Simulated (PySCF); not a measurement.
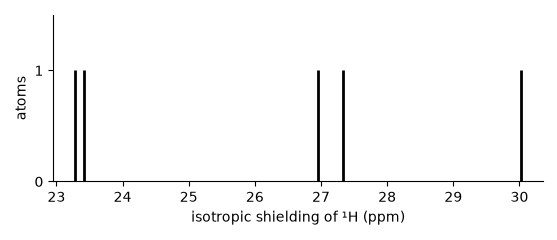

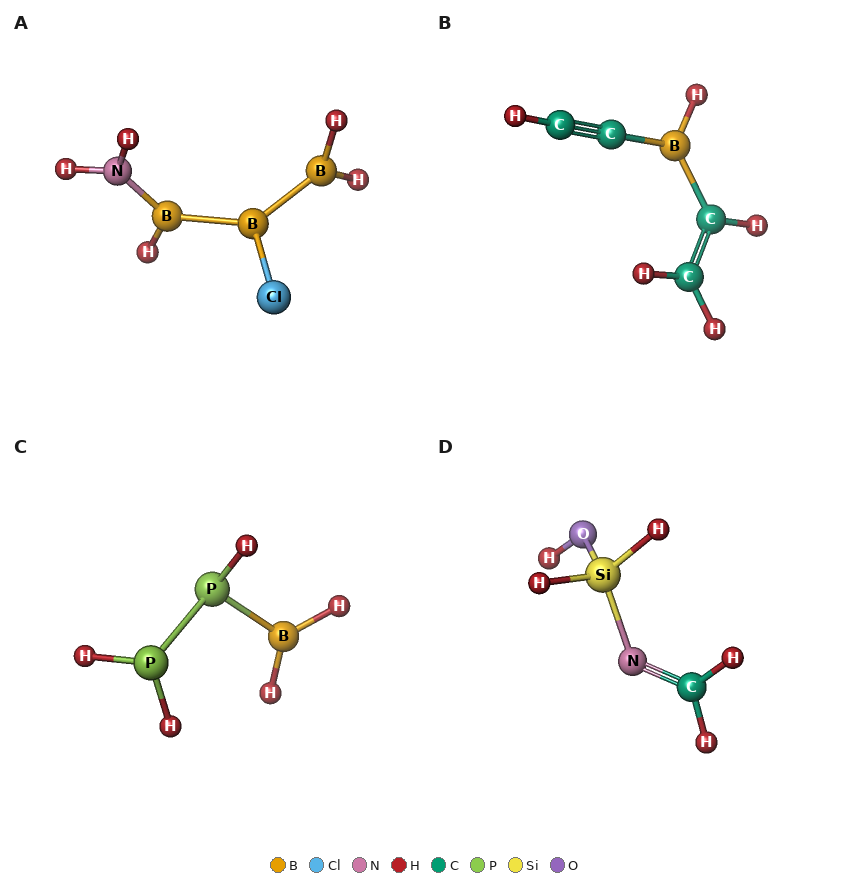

The sticks are computed shieldings of one of the molecules, for one fixed geometry (PBE0-D3(BJ)/def2-SVP) without averaging over rotations. Low shielding means a high chemical shift. Method: GIAO WP04/pcSseg-2 NMR shielding, non-relativistic, gas phase (PySCF 2.14.0).

**Match the spectrum to a structure.**

D, `C=N[SiH2]O`. Its 5 H atoms give lines at 23.29, 23.42, 26.95, 27.33, 30.02 ppm.

Timing: 4 timed runs behind this (WP04/pcSseg-2 NMR shielding; inputs of 8 to 10 atoms) took 12 to 37 s of wall time each, on one thread of various Arm Neoverse processors. The hosts were shared with other jobs.
